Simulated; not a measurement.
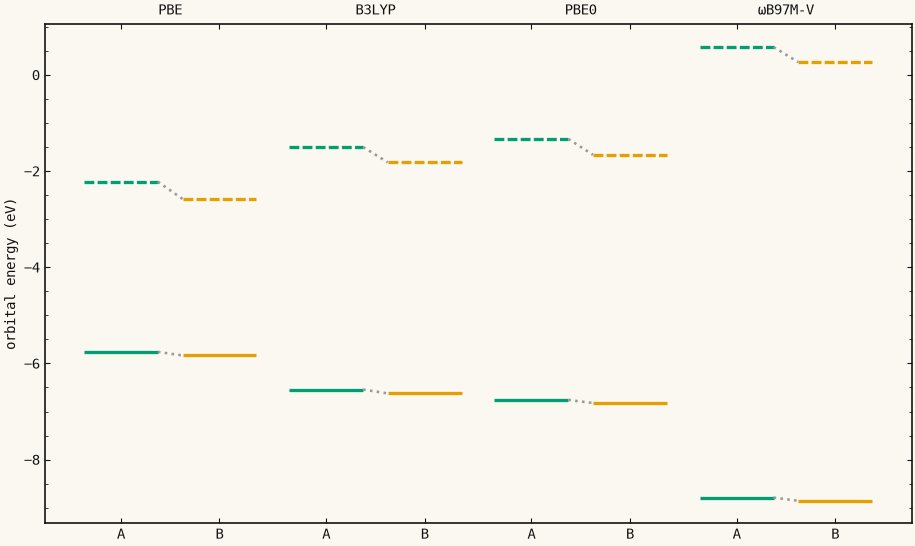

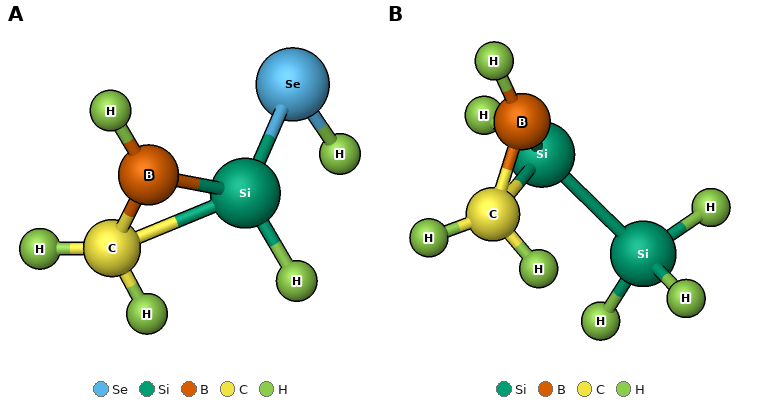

One change: A, CH₅BSeSi (SMILES [SeH][Si@H]1BC1), becomes B, CH₇BSi₂ (SMILES [SiH3][Si@@H]1BC1). SeH on Si is replaced by SiH₃. HOMO (solid) and LUMO (dashed) computed in def2-TZVPP at PBE0-D4/def2-TZVP geometries, both minima by their frequencies, gas phase. Empty levels above zero depend strongly on the basis.

What does the change do to HOMO and LUMO?

Answer. PBE: the HOMO falls by 0.07 eV, the LUMO falls by 0.36 eV, and the separation goes from 3.54 to 3.25 eV. B3LYP: the HOMO falls by 0.08 eV, the LUMO falls by 0.32 eV, and the separation goes from 5.04 to 4.81 eV. PBE0: the HOMO falls by 0.07 eV, the LUMO falls by 0.33 eV, and the separation goes from 5.42 to 5.16 eV. ωB97M-V: the HOMO falls by 0.07 eV, the LUMO falls by 0.31 eV, and the separation goes from 9.37 to 9.12 eV.

Do the functionals agree on the effect?

Answer. They agree on the direction for both levels; the HOMO shift lies between −0.08 and −0.07 eV and the LUMO shift between −0.36 and −0.31 eV, while the separations themselves differ by up to 5.9 eV between functionals.
